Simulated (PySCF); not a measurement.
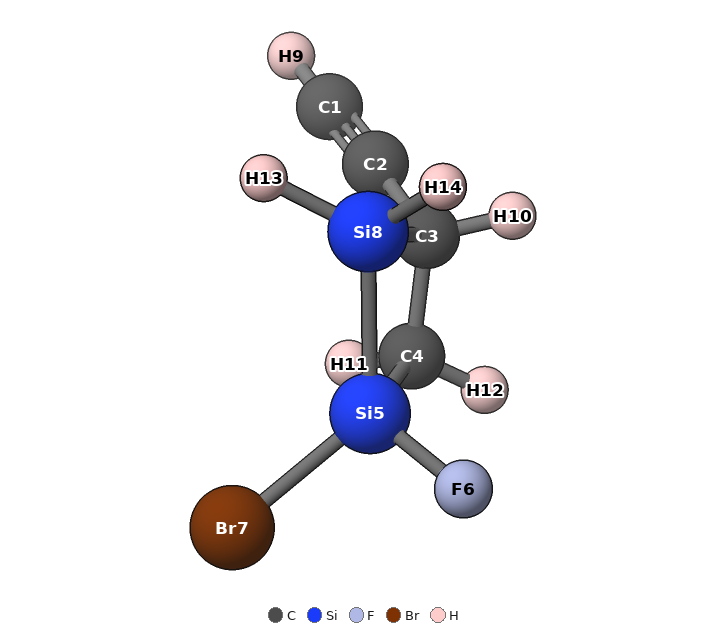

The geometry was computed by an optimisation with GFN2-xTB. No frequency run is at hand to confirm it as a minimum. Electric field gradients from the ground-state density, B3LYP/pcJ-1 (pcSseg-1 on Br) (PySCF 2.14.0), non-relativistic apart from any core potentials.

Give the largest field-gradient component, the quadrupole coupling constant and the asymmetry for 79Br at Br7 (Q = 313 mb), 2H at H9 (Q = 2.86 mb), 2H at H10 (Q = 2.86 mb).

| atom | V_zz (a.u.) | e²qQ/h (MHz) | η |
| --- | --- | --- | --- |
| Br7 | 4.591 | 337.7 | 0.02 |
| H9 | 0.386 | 0.259 | 0.01 |
| H10 | 0.289 | 0.194 | 0.05 |

The geometry is semi-empirical. Around Br, Si such bond lengths and angles can be off by a tenth of an ångström or more and by several degrees, and values that hang on the shape move with them.

The PySCF run behind this (14 atoms in its input) took 2.8 min of wall time on one thread of Arm Neoverse V1, with a peak memory of 1.5 GiB. The host was shared, so the time is rough.
